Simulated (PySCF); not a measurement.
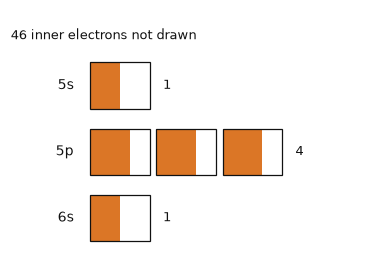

Fig. 1: The outer shells of the nominal configuration: a box for each of the 2l + 1 orbitals, shaded by the share of the shell that is filled, with the electron count at the right.

## Atomic calculation for Te

- system: Te, configuration 1s2 2s2 2p6 3s2 3p6 3d10 4s2 4p6 4d10 5s1 5p4 6s1, multiplicity 5.
- method: unrestricted PBE0, aug-cc-pVTZ-DK3, spin-free X2C-1e, Gaussian nucleus (PySCF)

### Input file
```python
from pyscf import gto, scf, dft, mp, cc
import basis_set_exchange as bse
mol = gto.M(atom="Te 0 0 0", charge=0, spin=4, symmetry="D2h",
            basis=gto.basis.parse(bse.get_basis("aug-cc-pVTZ-DK3", elements=["Te"], fmt="nwchem")),
            nucmod="G")
mf = dft.UKS(mol, xc="PBE0").sfx2c1e()
mf.irrep_nelec = {'Ag': (10, 8), 'B1g': (2, 2), 'B2g': (2, 2), 'B3g': (2, 2), 'B1u': (4, 3), 'B2u': (4, 4), 'B3u': (4, 3)}
mf.kernel()
```

The script is an equivalent of what the driver set up; the driver started from orbitals of its own, so the log can be shorter than this script's would be, and it computed the properties (radii, ⟨L²⟩, response) afterwards. It held the occupations shell by shell, which the script's counts by irreducible representation don't always enforce.

### Output (extracts)
```
damping factor = 0
level_shift factor = 0
DIIS = <class 'pyscf.scf.diis.CDIIS'>
diis_start_cycle = 1
diis_space = 10
diis_damp = 0
SCF conv_tol = 1e-09
SCF conv_tol_grad = None
number electrons alpha = 28  beta = 24
XC functionals = PBE0
    C. Adamo and V. Barone.,  J. Chem. Phys. 110, 6158 (1999)
    M. Ernzerhof and G. E. Scuseria.,  J. Chem. Phys. 110, 5029 (1999)
cycle= 1 E= -6792.5613943602  delta_E= -0.00826  |g|= 0.0146  |ddm|= 0.891
cycle= 2 E= -6792.5616331924  delta_E= -0.000239  |g|= 0.00525  |ddm|= 0.106
cycle= 3 E= -6792.56166862768  delta_E= -3.54e-05  |g|= 0.00285  |ddm|= 0.0764
cycle= 4 E= -6792.56167907699  delta_E= -1.04e-05  |g|= 0.000668  |ddm|= 0.0232
cycle= 5 E= -6792.56168450853  delta_E= -5.43e-06  |g|= 0.000273  |ddm|= 0.0243
cycle= 6 E= -6792.56168556335  delta_E= -1.05e-06  |g|= 1.96e-05  |ddm|= 0.0139
cycle= 7 E= -6792.56168556572  delta_E= -2.37e-09  |g|= 1.93e-06  |ddm|= 0.00058
cycle= 8 E= -6792.56168556573  delta_E= -1.55e-11  |g|= 2.05e-07  |ddm|= 6.49e-05
converged SCF energy = -6792.56168556573  <S^2> = 6.0044949  2S+1 = 5.0017976
```

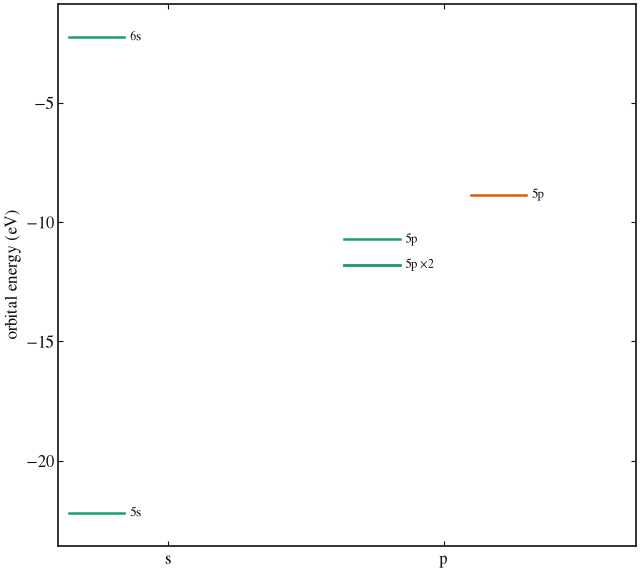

Fig. 2: Orbital energies of the mean field, from the top down to −22.2 eV, by angular momentum, α spin at the left of each column and β at the right; ×n counts the orbitals under one label. Empty levels that the record names by l alone aren't drawn. The highest filled orbital is 6s α at −2.25 eV, the lowest empty one s β at −16.2 eV.

### Key numbers

| quantity | value |
| --- | --- |
| outcome | converged |
| total energy | −6792.5617 hartree |
| ⟨S²⟩ | 6.004 |
| ⟨L²⟩ | 2.09 |
| SCF iterations | 8 |
| hardware | 1 CPU thread, shared host |
| CPU time | 19 s (integrals apart) |

### Remarks

The driver held the occupations shell by shell, and empty s levels lie below the filled 5p. This is not the ground configuration of the species. Limits: unstable response matrix: no polarizability.
